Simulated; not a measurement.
# TlS: from a guess to a relaxed structure, part 2 of 4

Aim: relax a trial structure of TlS and see where it ends.

DFT PBE, scalar-relativistic, plane waves, PAW. Earlier steps stand in the parts before.

## 3. Rough relaxation on the coarse mesh

input.yaml

```yaml
crystal:
  lattice:
    - [3.28959432, 0.0, 0.0]
    - [-1.64479716, 2.84887225, 0.0]
    - [0.0, 0.0, 7.18807637]
  atoms:
    - { symbol: Tl, position: [0.0, 0.0, 0.5] }
    - { symbol: S, position: [0.0, 0.0, 0.0] }
basis:
  ecutwfc: 420
kpoints:
  mp_grid: { grid: [6, 6, 4] }
hamiltonian:
  xc: pbe
scf:
  occupations: { method: gaussian, width: 0.1 }
  lower_state_search: "off"
output:
  forces: true
  stress: true
  eigenvalues: true
relax:
  adjacent_minimum: "off"
  f_tol: 0.04
  max_steps: 70
  cell: { stress_tol: 0.4 }
```

Run with:

```console
$ dft run input.yaml --threads 1 --pin off --max-ram 2560MiB --backend cpu --events-out ev --progress --plain --runs-dir out
```

Standard output:

```text
Warning: RAYON_NUM_THREADS=1 ignored (pool sized by the plan → 1); use --threads N
Engine: dft, aarch64-unknown-linux-gnu
Pseudopotentials: kind: paw
Pseudopotential: Tl, paw, valence charge 13, recommended cutoff 420 eV (normal), Tl.paw
Pseudopotential: S, paw, valence charge 6, recommended cutoff 420 eV (normal), S.paw
Functional definition: PBE
  parameter kappa = 0.804
  parameter beta = 0.06672455060314922
  exchange = pbe_x(kappa = kappa, mu = beta*pi^2/3)
  correlation = pbe_c(beta = beta)
Crystal: 2 atoms, lattice volume = 67.364 Å³
Basis set: ecut = 420 eV, 1321 PW (Γ), exchange–correlation on 48×48×100 points (8 copies of the dense FFT grid, shifted against one another)
Bands: 14, of which v1, the nominal top of the filled ones, is band 10 counted from 1 (9 counted from 0)
Symmetry: 24 space group operations
Space group: P6/mmm (ITA 191), of the structure as read, at distance tolerance 4.1e-5 Å
k-points: 21 of 144
Non-local potential: Tl, projectors of the file, l = 0: 2, l = 1: 2, l = 2: 2, l = 3: 1
Non-local potential: S, projectors of the file, l = 0: 2, l = 1: 2, l = 2: 2
PAW form: soft (Blöchl's): semilocal exchange-correlation on the pseudo side does not see the compensation charge
PAW one-centre angular grid: Tl, 590 points (default); XC on 64 Gauss nodes
PAW one-centre angular grid: S, 110 points (default); XC on 64 Gauss nodes
Initial density: superposition of atomic densities (neutral atoms: chi_scale 0, normalization atom), corrected by the library's trained network
Initial wavefunctions: pseudopotential atomic-orbital guess
Functional: x = pbe(κ = 0.804, μ = 0.2195149727645171), c = pbe(β = 0.06672455060314922)
SCF iter   1: F=—  HF=-12344.597855 eV  |F-HF|=—  |Δ(HF+E_count)|=         —  Δρ=4.82e-3  dr2=1.10e-1  ethr=1.77e-3  ⟨swp⟩=5.5  Hψ=1680  notcnv=0
preconditioner: auto → Kerker (q_TF=auto, 2.209 Å⁻¹)  [metal: Δε(μ)=0.038 eV  Ē_g=12.537 eV  σ=0.100 eV  W_gap=0.21  n_scr=10 (ndim 8)  ℏωp=19.7 eV  f_vac=0.000  D(μ)=4.81/eV (n_scr^D=50)]
SCF iter   2: F=—  HF=-12344.593073 eV  |F-HF|=—  |Δ(HF+E_count)|=   4.78e-3  Δρ=1.49e-3  dr2=6.18e-3  ethr=5.79e-4  ⟨swp⟩=1.0  Hψ=462  notcnv=0
SCF iter   3: F=—  HF=-12344.593141 eV  |F-HF|=—  |Δ(HF+E_count)|=   6.78e-5  Δρ=6.38e-4  dr2=3.47e-4  ethr=3.25e-5  ⟨swp⟩=1.0  Hψ=283  notcnv=0
SCF iter   4: F=—  HF=-12344.593349 eV  |F-HF|=—  |Δ(HF+E_count)|=   2.09e-4  Δρ=1.73e-4  dr2=2.70e-5  ethr=1.82e-6  ⟨swp⟩=2.4  Hψ=423  notcnv=0
SCF iter   5: F=—  HF=-12344.593398 eV  |F-HF|=—  |Δ(HF+E_count)|=   4.81e-5  Δρ=3.64e-5  dr2=3.10e-6  ethr=1.42e-7  ⟨swp⟩=2.0  Hψ=354  notcnv=0
SCF iter   6: F=—  HF=-12344.593398 eV  |F-HF|=—  |Δ(HF+E_count)|=   7.54e-7  Δρ=1.82e-5  dr2=6.12e-7  ethr=1.63e-8  ⟨swp⟩=2.0  Hψ=352  notcnv=0
SCF iter   7: F=-12344.593398 eV  HF=-12344.593398 eV  |F-HF|=1.93e-8  |Δ(HF+E_count)|=   8.09e-8  Δρ=4.85e-6  dr2=5.19e-8  ethr=5.26e-10  ⟨swp⟩=4.8  Hψ=1288  notcnv=0
SCF 1 converged in 7 iterations: F = -12344.593398 eV  dr2 = 5.19e-8
relax step   1: F+E_penalty+E_count = -12344.59339837 eV  Δ(F+E_penalty+E_count) = +0.000e0 eV  max|allowed force component| = 1.220e-28 eV/Å  Δτ_max = 0.0000 Å  P = -4.461 GPa  Ω = 67.364 Å³  (7 SCF iters, dr2 threshold 1.00e-7 eV, accepted)
Crystal: 2 atoms, lattice volume = 62.191 Å³
Basis set: ecut = 420 eV, 1247 PW (Γ), exchange–correlation on 48×48×100 points (8 copies of the dense FFT grid, shifted against one another)
Initial density: handed on by an earlier stage of this run
Initial wavefunctions: those handed on with the density
iter 1 solved again at ethr=1.36e-3 eV; its pass at ethr=3.10e-3 eV (dr2=2.59e-1 eV) is discarded
SCF iter   1: F=—  HF=-12344.795020 eV  |F-HF|=—  |Δ(HF+E_count)|=         —  Δρ=7.82e-3  dr2=2.58e-1  ethr=1.36e-3  ⟨swp⟩=1.0  Hψ=2041  notcnv=0
preconditioner: auto → Kerker (q_TF=auto, 2.239 Å⁻¹)  [metal: Δε(μ)=0.019 eV  Ē_g=12.858 eV  σ=0.100 eV  W_gap=0.11  n_scr=10 (ndim 8)  ℏωp=20.5 eV  f_vac=0.000  D(μ)=4.28/eV (n_scr^D=36)]
SCF iter   2: F=—  HF=-12344.784014 eV  |F-HF|=—  |Δ(HF+E_count)|=   1.10e-2  Δρ=2.46e-3  dr2=1.90e-2  ethr=1.36e-3  ⟨swp⟩=1.0  Hψ=294  notcnv=0
SCF iter   3: F=—  HF=-12344.783135 eV  |F-HF|=—  |Δ(HF+E_count)|=   8.79e-4  Δρ=8.37e-4  dr2=4.21e-4  ethr=1.00e-4  ⟨swp⟩=1.0  Hψ=294  notcnv=0
SCF iter   4: F=—  HF=-12344.783086 eV  |F-HF|=—  |Δ(HF+E_count)|=   4.88e-5  Δρ=2.25e-4  dr2=1.23e-4  ethr=2.21e-6  ⟨swp⟩=2.2  Hψ=463  notcnv=0
SCF iter   5: F=—  HF=-12344.783101 eV  |F-HF|=—  |Δ(HF+E_count)|=   1.49e-5  Δρ=8.44e-5  dr2=1.75e-5  ethr=6.46e-7  ⟨swp⟩=1.0  Hψ=294  notcnv=0
SCF iter   6: F=—  HF=-12344.783101 eV  |F-HF|=—  |Δ(HF+E_count)|=   3.22e-7  Δρ=3.31e-5  dr2=3.15e-6  ethr=9.20e-8  ⟨swp⟩=1.0  Hψ=294  notcnv=0
SCF iter   7: F=-12344.783101 eV  HF=-12344.783101 eV  |F-HF|=4.64e-8  |Δ(HF+E_count)|=   4.12e-8  Δρ=5.09e-6  dr2=6.34e-8  ethr=1.05e-9  ⟨swp⟩=3.0  Hψ=1066  notcnv=0
SCF 2 converged in 7 iterations: F = -12344.783101 eV  dr2 = 6.34e-8
relax step   2: F+E_penalty+E_count = -12344.78310054 eV  Δ(F+E_penalty+E_count) = -1.897e-1 eV  max|allowed force component| = 4.109e-33 eV/Å  Δτ_max = 0.0000 Å  P = -4.041 GPa  Ω = 62.191 Å³  energy of the carried Pulay correction = +6.566e-4 eV  (7 SCF iters, dr2 threshold 2.00e-7 eV, accepted)
Crystal: 2 atoms, lattice volume = 57.819 Å³
Basis set: ecut = 420 eV, 1125 PW (Γ), exchange–correlation on 48×48×100 points (8 copies of the dense FFT grid, shifted against one another)
iter 1 solved again at ethr=1.17e-4 eV; its pass at ethr=3.10e-3 eV (dr2=2.22e-2 eV) is discarded
SCF iter   1: F=—  HF=-12344.957568 eV  |F-HF|=—  |Δ(HF+E_count)|=         —  Δρ=3.55e-3  dr2=2.20e-2  ethr=1.17e-4  ⟨swp⟩=1.0  Hψ=2167  notcnv=0
preconditioner: auto → Kerker (q_TF=auto, 2.266 Å⁻¹)  [metal: Δε(μ)=0.024 eV  Ē_g=13.081 eV  σ=0.100 eV  W_gap=0.13  n_scr=10 (ndim 8)  ℏωp=21.3 eV  f_vac=0.000  D(μ)=3.92/eV (n_scr^D=36)]
SCF iter   2: F=—  HF=-12344.956484 eV  |F-HF|=—  |Δ(HF+E_count)|=   1.08e-3  Δρ=1.93e-3  dr2=4.97e-3  ethr=1.16e-4  ⟨swp⟩=1.0  Hψ=294  notcnv=0
SCF iter   3: F=—  HF=-12344.956087 eV  |F-HF|=—  |Δ(HF+E_count)|=   3.97e-4  Δρ=2.82e-4  dr2=1.42e-4  ethr=2.62e-5  ⟨swp⟩=1.0  Hψ=294  notcnv=0
SCF iter   4: F=—  HF=-12344.956089 eV  |F-HF|=—  |Δ(HF+E_count)|=   1.94e-6  Δρ=8.72e-5  dr2=5.19e-6  ethr=7.49e-7  ⟨swp⟩=1.0  Hψ=295  notcnv=0
SCF iter   5: F=—  HF=-12344.956090 eV  |F-HF|=—  |Δ(HF+E_count)|=   1.59e-6  Δρ=1.52e-5  dr2=2.67e-7  ethr=2.73e-8  ⟨swp⟩=2.9  Hψ=488  notcnv=0
SCF iter   6: F=-12344.956090 eV  HF=-12344.956091 eV  |F-HF|=6.90e-8  |Δ(HF+E_count)|=   6.63e-8  Δρ=7.06e-6  dr2=1.04e-7  ethr=1.05e-9  ⟨swp⟩=5.0  Hψ=1177  notcnv=0
SCF 3 converged in 6 iterations: F = -12344.956090 eV  dr2 = 1.04e-7
relax step   3: F+E_penalty+E_count = -12344.95609046 eV  Δ(F+E_penalty+E_count) = -1.730e-1 eV  max|allowed force component| = 6.163e-33 eV/Å  Δτ_max = 0.0000 Å  P = -3.328 GPa  Ω = 57.819 Å³  energy of the carried Pulay correction = +1.286e-3 eV  (6 SCF iters, dr2 threshold 2.00e-7 eV, accepted)
Crystal: 2 atoms, lattice volume = 54.266 Å³
Basis set: ecut = 420 eV, 1089 PW (Γ), exchange–correlation on 48×48×100 points (8 copies of the dense FFT grid, shifted against one another)
iter 1 solved again at ethr=5.10e-5 eV; its pass at ethr=3.10e-3 eV (dr2=9.69e-3 eV) is discarded
SCF iter   1: F=—  HF=-12345.099708 eV  |F-HF|=—  |Δ(HF+E_count)|=         —  Δρ=3.89e-3  dr2=9.60e-3  ethr=5.10e-5  ⟨swp⟩=1.2  Hψ=2196  notcnv=0
preconditioner: auto → none  [insulator: Δε(μ)=0.237 eV  Ē_g=13.293 eV  σ=0.100 eV  W_gap=0.61  n_scr=10 (ndim 8)  ℏωp=22.0 eV  f_vac=0.000  D(μ)=3.30/eV (n_scr^D=36)  ε∞_Penn≈3.7]
SCF iter   2: F=—  HF=-12345.098835 eV  |F-HF|=—  |Δ(HF+E_count)|=   8.73e-4  Δρ=1.24e-3  dr2=2.32e-3  ethr=5.05e-5  ⟨swp⟩=1.0  Hψ=294  notcnv=0
SCF iter   3: F=—  HF=-12345.098766 eV  |F-HF|=—  |Δ(HF+E_count)|=   6.87e-5  Δρ=7.15e-4  dr2=1.62e-4  ethr=1.22e-5  ⟨swp⟩=1.0  Hψ=294  notcnv=0
SCF iter   4: F=—  HF=-12345.098766 eV  |F-HF|=—  |Δ(HF+E_count)|=   4.31e-7  Δρ=2.43e-4  dr2=1.60e-5  ethr=8.53e-7  ⟨swp⟩=1.2  Hψ=302  notcnv=0
SCF iter   5: F=—  HF=-12345.098768 eV  |F-HF|=—  |Δ(HF+E_count)|=   1.58e-6  Δρ=4.76e-5  dr2=2.28e-6  ethr=8.44e-8  ⟨swp⟩=2.2  Hψ=424  notcnv=0
SCF iter   6: F=-12345.098768 eV  HF=-12345.098768 eV  |F-HF|=9.21e-8  |Δ(HF+E_count)|=   8.42e-8  Δρ=8.01e-6  dr2=1.15e-7  ethr=1.05e-9  ⟨swp⟩=3.2  Hψ=1088  notcnv=0
SCF 4 converged in 6 iterations: F = -12345.098768 eV  dr2 = 1.15e-7
relax step   4: F+E_penalty+E_count = -12345.09876783 eV  Δ(F+E_penalty+E_count) = -1.427e-1 eV  max|allowed force component| = 1.079e-32 eV/Å  Δτ_max = 0.0000 Å  P = -2.349 GPa  Ω = 54.266 Å³  energy of the carried Pulay correction = +1.859e-3 eV  (6 SCF iters, dr2 threshold 2.00e-7 eV, accepted)
Crystal: 2 atoms, lattice volume = 51.559 Å³
Basis set: ecut = 420 eV, 1015 PW (Γ), exchange–correlation on 48×48×100 points (8 copies of the dense FFT grid, shifted against one another)
iter 1 solved again at ethr=7.15e-5 eV; its pass at ethr=3.10e-3 eV (dr2=1.36e-2 eV) is discarded
SCF iter   1: F=—  HF=-12345.200721 eV  |F-HF|=—  |Δ(HF+E_count)|=         —  Δρ=3.32e-3  dr2=1.36e-2  ethr=7.15e-5  ⟨swp⟩=1.5  Hψ=2165  notcnv=0
preconditioner: auto → Kerker (q_TF=auto, 2.310 Å⁻¹)  [metal: Δε(μ)=0.046 eV  Ē_g=13.496 eV  σ=0.100 eV  W_gap=0.24  n_scr=10 (ndim 8)  ℏωp=22.5 eV  f_vac=0.000  D(μ)=2.03/eV (n_scr^D=22)]
SCF iter   2: F=—  HF=-12345.198732 eV  |F-HF|=—  |Δ(HF+E_count)|=   1.99e-3  Δρ=2.06e-3  dr2=5.82e-3  ethr=7.15e-5  ⟨swp⟩=1.0  Hψ=294  notcnv=0
SCF iter   3: F=—  HF=-12345.197207 eV  |F-HF|=—  |Δ(HF+E_count)|=   1.52e-3  Δρ=4.20e-4  dr2=3.86e-4  ethr=3.06e-5  ⟨swp⟩=1.3  Hψ=302  notcnv=0
SCF iter   4: F=—  HF=-12345.197101 eV  |F-HF|=—  |Δ(HF+E_count)|=   1.06e-4  Δρ=1.77e-4  dr2=2.77e-5  ethr=2.03e-6  ⟨swp⟩=2.0  Hψ=354  notcnv=0
SCF iter   5: F=—  HF=-12345.197099 eV  |F-HF|=—  |Δ(HF+E_count)|=   1.88e-6  Δρ=4.31e-5  dr2=1.97e-6  ethr=1.46e-7  ⟨swp⟩=2.5  Hψ=459  notcnv=0
SCF iter   6: F=-12345.197100 eV  HF=-12345.197100 eV  |F-HF|=7.56e-8  |Δ(HF+E_count)|=   6.63e-7  Δρ=1.18e-5  dr2=6.43e-8  ethr=1.05e-9  ⟨swp⟩=4.1  Hψ=1511  notcnv=0
SCF 5 converged in 6 iterations: F = -12345.197100 eV  dr2 = 6.43e-8
relax step   5: F+E_penalty+E_count = -12345.19710024 eV  Δ(F+E_penalty+E_count) = -9.833e-2 eV  max|allowed force component| = 3.261e-32 eV/Å  Δτ_max = 0.0000 Å  P = -0.839 GPa  Ω = 51.559 Å³  energy of the carried Pulay correction = +2.337e-3 eV  (6 SCF iters, dr2 threshold 2.00e-7 eV, accepted)
Crystal: 2 atoms, lattice volume = 50.675 Å³
Basis set: ecut = 420 eV, 991 PW (Γ), exchange–correlation on 48×48×100 points (8 copies of the dense FFT grid, shifted against one another)
iter 1 solved again at ethr=1.13e-5 eV; its pass at ethr=3.10e-3 eV (dr2=2.15e-3 eV) is discarded
SCF iter   1: F=—  HF=-12345.201544 eV  |F-HF|=—  |Δ(HF+E_count)|=         —  Δρ=9.76e-4  dr2=2.13e-3  ethr=1.13e-5  ⟨swp⟩=1.4  Hψ=1991  notcnv=0
preconditioner: auto → Kerker (q_TF=auto, 2.317 Å⁻¹)  [metal: Δε(μ)=0.056 eV  Ē_g=13.579 eV  σ=0.100 eV  W_gap=0.29  n_scr=10 (ndim 8)  ℏωp=22.7 eV  f_vac=0.000  D(μ)=1.96/eV (n_scr^D=22)]
SCF iter   2: F=—  HF=-12345.201245 eV  |F-HF|=—  |Δ(HF+E_count)|=   2.99e-4  Δρ=6.45e-4  dr2=1.08e-3  ethr=1.12e-5  ⟨swp⟩=1.0  Hψ=294  notcnv=0
SCF iter   3: F=—  HF=-12345.200917 eV  |F-HF|=—  |Δ(HF+E_count)|=   3.28e-4  Δρ=2.01e-4  dr2=9.71e-5  ethr=5.67e-6  ⟨swp⟩=1.5  Hψ=311  notcnv=0
SCF iter   4: F=—  HF=-12345.200890 eV  |F-HF|=—  |Δ(HF+E_count)|=   2.67e-5  Δρ=8.02e-5  dr2=3.72e-6  ethr=5.11e-7  ⟨swp⟩=2.0  Hψ=329  notcnv=0
SCF iter   5: F=-12345.200890 eV  HF=-12345.200890 eV  |F-HF|=3.47e-8  |Δ(HF+E_count)|=   1.41e-7  Δρ=1.04e-5  dr2=4.75e-8  ethr=1.05e-9  ⟨swp⟩=3.9  Hψ=1467  notcnv=0
SCF 6 converged in 5 iterations: F = -12345.200890 eV  dr2 = 4.75e-8
relax step   6: F+E_penalty+E_count = -12345.20089035 eV  Δ(F+E_penalty+E_count) = -3.790e-3 eV  max|allowed force component| = 6.163e-32 eV/Å  Δτ_max = 0.0000 Å  P = +0.142 GPa  Ω = 50.675 Å³  energy of the carried Pulay correction = +2.502e-3 eV  (5 SCF iters, dr2 threshold 2.00e-7 eV, accepted)
Crystal: 2 atoms, lattice volume = 50.851 Å³
iter 1 solved again at ethr=1.16e-6 eV; its pass at ethr=3.10e-3 eV (dr2=2.21e-4 eV) is discarded
SCF iter   1: F=—  HF=-12345.202211 eV  |F-HF|=—  |Δ(HF+E_count)|=         —  Δρ=3.29e-4  dr2=2.34e-4  ethr=1.16e-6  ⟨swp⟩=2.4  Hψ=2045  notcnv=0
preconditioner: auto → Kerker (q_TF=auto, 2.315 Å⁻¹)  [metal: Δε(μ)=0.053 eV  Ē_g=13.557 eV  σ=0.100 eV  W_gap=0.27  n_scr=10 (ndim 8)  ℏωp=22.7 eV  f_vac=0.000  D(μ)=1.98/eV (n_scr^D=22)]
SCF iter   2: F=—  HF=-12345.202174 eV  |F-HF|=—  |Δ(HF+E_count)|=   3.65e-5  Δρ=2.16e-4  dr2=1.16e-4  ethr=1.16e-6  ⟨swp⟩=1.0  Hψ=294  notcnv=0
SCF iter   3: F=—  HF=-12345.202147 eV  |F-HF|=—  |Δ(HF+E_count)|=   2.79e-5  Δρ=6.61e-5  dr2=1.02e-5  ethr=6.10e-7  ⟨swp⟩=1.6  Hψ=321  notcnv=0
SCF iter   4: F=—  HF=-12345.202144 eV  |F-HF|=—  |Δ(HF+E_count)|=   3.04e-6  Δρ=2.53e-5  dr2=4.07e-7  ethr=5.37e-8  ⟨swp⟩=1.8  Hψ=330  notcnv=0
SCF iter   5: F=-12345.202144 eV  HF=-12345.202144 eV  |F-HF|=1.77e-9  |Δ(HF+E_count)|=   8.99e-9  Δρ=3.90e-6  dr2=7.28e-9  ethr=1.05e-9  ⟨swp⟩=4.9  Hψ=1272  notcnv=0
SCF 7 converged in 5 iterations: F = -12345.202144 eV  dr2 = 7.28e-9
relax step   7: F+E_penalty+E_count = -12345.20214356 eV  Δ(F+E_penalty+E_count) = -1.253e-3 eV  max|allowed force component| = 1.643e-32 eV/Å  Δτ_max = 0.0000 Å  P = -0.149 GPa  Ω = 50.851 Å³  energy of the carried Pulay correction = +2.469e-3 eV  (5 SCF iters, dr2 threshold 2.00e-7 eV, accepted)
Basis set: ecut = 420 eV, 1015 PW (Γ), exchange–correlation on 48×48×80 points (8 copies of the dense FFT grid, shifted against one another)
Initial wavefunctions: pseudopotential atomic-orbital guess (no wavefunctions were taken with the density)
iter 1 solved again at ethr=3.62e-7 eV; its pass at ethr=3.10e-3 eV (dr2=6.87e-5 eV) is discarded
SCF iter   1: F=—  HF=-12345.200880 eV  |F-HF|=—  |Δ(HF+E_count)|=         —  Δρ=1.96e-4  dr2=2.98e-6  ethr=3.62e-7  ⟨swp⟩=3.1  Hψ=2470  notcnv=0
preconditioner: auto → Kerker (q_TF=auto, 2.315 Å⁻¹)  [metal: Δε(μ)=0.053 eV  Ē_g=13.561 eV  σ=0.100 eV  W_gap=0.27  n_scr=10 (ndim 8)  ℏωp=22.7 eV  f_vac=0.000  D(μ)=1.97/eV (n_scr^D=22)]
SCF iter   2: F=—  HF=-12345.200919 eV  |F-HF|=—  |Δ(HF+E_count)|=   3.96e-5  Δρ=1.02e-4  dr2=7.07e-7  ethr=1.57e-8  ⟨swp⟩=2.5  Hψ=457  notcnv=0
SCF iter   3: F=—  HF=-12345.200920 eV  |F-HF|=—  |Δ(HF+E_count)|=   1.04e-6  Δρ=1.27e-5  dr2=2.10e-8  ethr=3.72e-9  ⟨swp⟩=2.0  Hψ=456  notcnv=0
SCF iter   4: F=-12345.200920 eV  HF=-12345.200920 eV  |F-HF|=5.73e-10  |Δ(HF+E_count)|=   2.60e-8  Δρ=8.20e-7  dr2=9.03e-10  ethr=6.74e-12  ⟨swp⟩=3.0  Hψ=1172  notcnv=0
SCF 8 converged in 4 iterations: F = -12345.200920 eV  dr2 = 9.03e-10
relax step   8: F+E_penalty+E_count = -12345.20092047 eV  Δ(F+E_penalty+E_count) = +1.223e-3 eV  max|allowed force component| = 9.861e-32 eV/Å  Δτ_max = 0.0000 Å  P = -0.167 GPa  Ω = 50.851 Å³  stress off target by 1.84e-1 GPa  SCF on the basis re-selected at this cell (its energy is not comparable with the rows above)  (4 SCF iters)
basis re-selected at this cell: Δ(F+E_penalty+E_count) = +1.223e-3 eV, ΔP = -0.017 GPa vs the last step (what re-selecting the basis moved, of the pressure what is left beyond the Pulay correction that the steps carried, after the strain that the cell walked since its last selection, with what the two solves' SCF thresholds leave and, on support functions, any second-order correction that the steps lacked; it is no measure of the basis error at this ecutwfc). The dense FFT grid was sized anew with the basis: this SCF ran on 24×24×40 points, the steps before it on 24×24×50, so part of this shift can come from that change (see relax.cell in the input reference). This SCF's stress stands 1.84e-1 GPa from its target on what of the cell is left free (relax.cell.stress_tol is 4.00e-1 GPa) and its largest allowed force component is 9.86e-32 eV/Å (relax.f_tol is 4.00e-2 eV/Å): within both
SCF converged after 4 iterations
Free energy (F): -12345.200920 eV
Harris-Foulkes:  -12345.200920 eV  (|F-HF|=5.73e-10)
Internal energy: -12345.191046 eV  (E = F + TS)
E sigma→0 (E₀):  -12345.195983 eV
Entropy (-TS):   -0.009875 eV (-4.937 meV/atom)
Fermi energy:    7.677424 eV
--- Per-component energies (eV) ---
  E_band       = -14.946128
  E_kinetic    = 437.501731
  E_local      = -1145.212929  (includes V_loc(G=0)·N_el)
  E_nonlocal   = 346.445923
  E_hartree    = 426.110507
  E_xc         = -325.426290
  E_vxc        = -226.463276  (∫ρ·V_xc dr)
  E_paw        = -10765.496113  (= ΣΔE_a)
  E_vpaw       = -279.439511  (= ΣTr[D̂ρ^β])
  E_aug_tail   = 0.000035  (compensation charges beyond the density's cutoff)
  E_ewald      = -1319.113909
  E_smearing   = -0.009875  (= −TS)
  E_closure    = 0.000000  (closes the sum)
  Σ components = -12345.200920   (vs F -12345.200920, Δ=0.00e0)
--- Forces (eV/Å), atoms counted from 1 ---
  atom   1  Tl    -0.00000000     0.00000000     0.00000000
  atom   2  S     -0.00000000    -0.00000000     0.00000000
  max |Σ_I F_I| component: 3.29e-31 eV/Å
--- Stress (GPa, compression-positive) ---
       -0.183555       0.000000      -0.000000
        0.000000      -0.183555      -0.000000
       -0.000000      -0.000000      -0.132416
  P = ⅓ Tr σ = -0.1665 GPa (-1.665 kbar)
--- Band table (eV; the first three rows and the last of 21) ---
  k-point 0: bands = ["-5.5073", "-4.2690", "-4.1807", "-4.1807", "-3.5754", "-3.5754", "-0.2128", "3.2546", "8.9294", "8.9294", "12.5445", "16.4553", "19.0980", "19.3533"]
  k-point 1: bands = ["-5.3516", "-4.3172", "-4.1807", "-4.1807", "-3.5763", "-3.5763", "-0.9699", "4.7016", "8.9614", "8.9614", "10.9016", "16.5096", "19.1437", "19.1437"]
  k-point 2: bands = ["-5.1485", "-4.4017", "-4.1806", "-4.1806", "-3.5772", "-3.5772", "-1.5296", "6.7782", "8.6389", "8.9939", "8.9939", "16.4211", "18.6655", "18.6655"]
  k-point 20: bands = ["-3.9522", "-3.9522", "-3.9149", "-3.9149", "-3.7163", "-3.4080", "3.2612", "5.1188", "5.1188", "8.0865", "8.0865", "8.8697", "13.2046", "17.1625"]
--- Relaxed structure (7 steps of the walk, 7 accepted, 1 SCFs on fresh bases) ---
  F+E_penalty+E_count = -12345.20092047 eV   max|allowed force component| = 9.861e-32 eV/Å   (the final SCF, on the basis selected at the relaxed cell)
  cell:  # Å, volume = 50.8515 Å³
    - [3.2100391086209967, -6.64347864759729e-33, -2.906521908323815e-33]
    - [-1.6050195543104984, 2.779975415207338, 1.4982095578987725e-33]
    - [-8.61925055729056e-33, -3.4023357462989047e-34, 5.698393502494622]
  atoms:
    - { symbol: Tl, position: [-9.788672313319901e-34, -1.2323507294424534e-36, 0.5] }
    - { symbol: S, position: [9.788672313319896e-34, 1.2323507294424625e-36, -4.186468511470553e-37] }
```

Wall time 9.7 s (1 thread of Arm Neoverse V1, shared host); peak memory 0.31 GiB.

The steps of the relaxation:

```
step  E - E(step 1) (eV/cell)  largest force component (eV/Å)  pressure (GPa)  volume (Å³)
   1                   0.0000                          0.0000           -4.46        67.36
   2                  -0.1897                          0.0000           -4.04        62.19
   3                  -0.3627                          0.0000           -3.33        57.82
   4                  -0.5054                          0.0000           -2.35        54.27
   5                  -0.6037                          0.0000           -0.84        51.56
   6                  -0.6075                          0.0000            0.14        50.67
   7                  -0.6087                          0.0000           -0.15        50.85
   8                  -0.6075                          0.0000           -0.17        50.85
```

Step 1 is the start. Step 8 repeats the geometry before it on a plane-wave basis chosen anew for that cell, so its energy need not be comparable with the rows above.

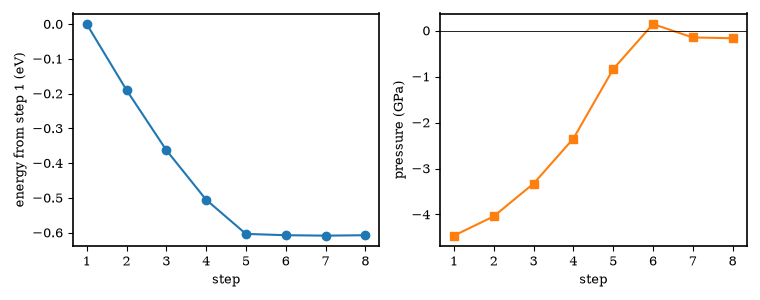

Energy and pressure along the relaxation.

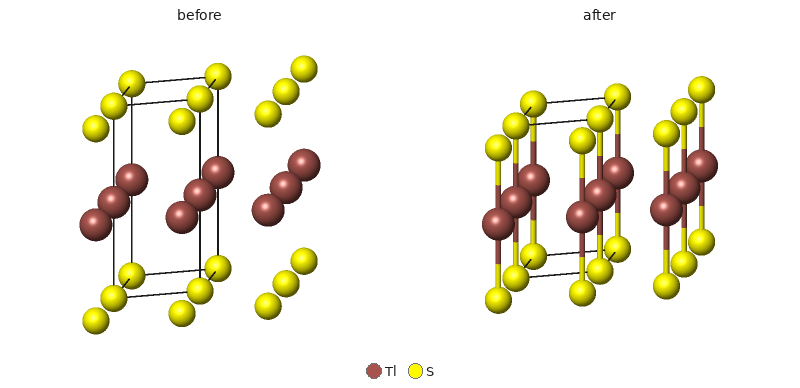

Before and after, at one scale.

|  | before | after | change |
| --- | --- | --- | --- |
| a (Å) | 3.290 | 3.210 | -2.4 % |
| b (Å) | 3.290 | 3.210 | -2.4 % |
| c (Å) | 7.188 | 5.698 | -20.7 % |
| volume (Å³/atom) | 33.68 | 25.43 | -24.5 % |
| shortest distance (Å) | 3.290 | 2.849 | -13.4 % |
| space group (0.01 Å) | P6/mmm | P6/mmm | same |

Forces and stress were held to the start's 24 operations: a distortion of lower symmetry was not tested.

(Part 2 of 4 ends here.)
